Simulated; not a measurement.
# States layer by layer in O/Co(0001)

The density of states of O/Co(0001), projected onto the atoms of each layer (PBE, 6 × 6 k-points in the plane). Symbols along the top name the layers, the dashed line is the Fermi level. The brightest or darkest 1 % of values share one colour.

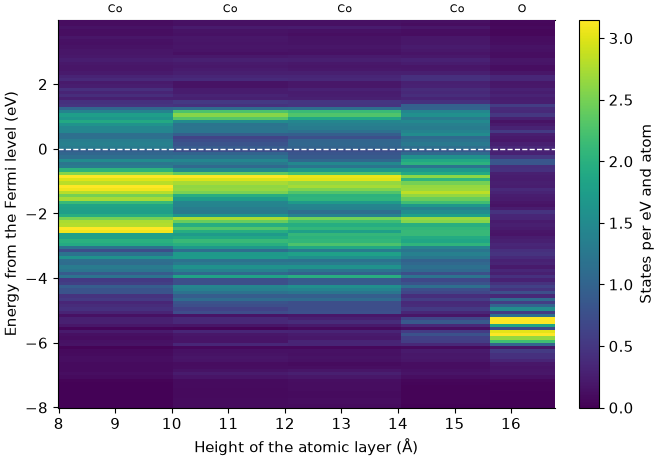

The filled O states in this window gather around −5.6 eV: 60 % of them lie within 0.75 eV of it. Within 1 eV of the Fermi level the Co layer at 9.0 Å has the most states, 1.65 per eV and atom, and the O layer at 16.2 Å (one atom a cell, where full layers have four) the fewest, 0.36. There is one O atom to 21.8 Å² of surface. O sits on the upper face alone, in fcc hollows; whether it would rather sit elsewhere isn't told here. The lower face is bare.

Values given without a source come from calculations.

The run (relaxation of atoms and DOS, PBE, spin-polarised, Co16O, 17 atoms, k-mesh 6×6×1, cutoff 420 eV) took 11 min on 4 threads of Arm Neoverse N1, shared host.
